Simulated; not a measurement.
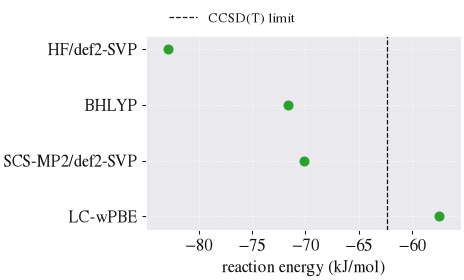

Electronic reaction energy of C₂H₇AlS ([CH3][AlH][CH2]S) + CH₆BN (CBN) → C₂H₉AlBN (CB[NH][AlH][CH3]) + CH₄S (CS) (SMILES in brackets) at several levels (functionals in def2-TZVPP unless a basis is named), isolated molecules at PBE0-D4 triple-zeta geometries, minima by their frequencies, no zero-point or thermal terms. The line is frozen-core CCSD(T) at the basis limit (MP2 extrapolated from triple and quadruple zeta, plus CCSD(T) less MP2 in a smaller set). The distance of HF/def2-SVP and SCS-MP2/def2-SVP to the limit includes basis error.

Question: What do zero-point energy and temperature add?

Answer: Zero-point change −0.8 kJ/mol; at 298.15 K and 1 bar the CCSD(T) limit plus thermal terms gives an enthalpy of reaction of −61.9 and a free energy of −66.5 kJ/mol (harmonic PBE0-D4 modes, ideal gas).

Question: Give the values.

Answer:
```csv
level,kJ/mol,less CCSD(T) limit
HF/def2-SVP,−82.9,−20.6
BHLYP,−71.6,−9.3
SCS-MP2/def2-SVP,−70.1,−7.8
LC-wPBE,−57.5,4.8
CCSD(T) limit,−62.3,0.0
```

Caveats: one conformer of each flexible molecule.
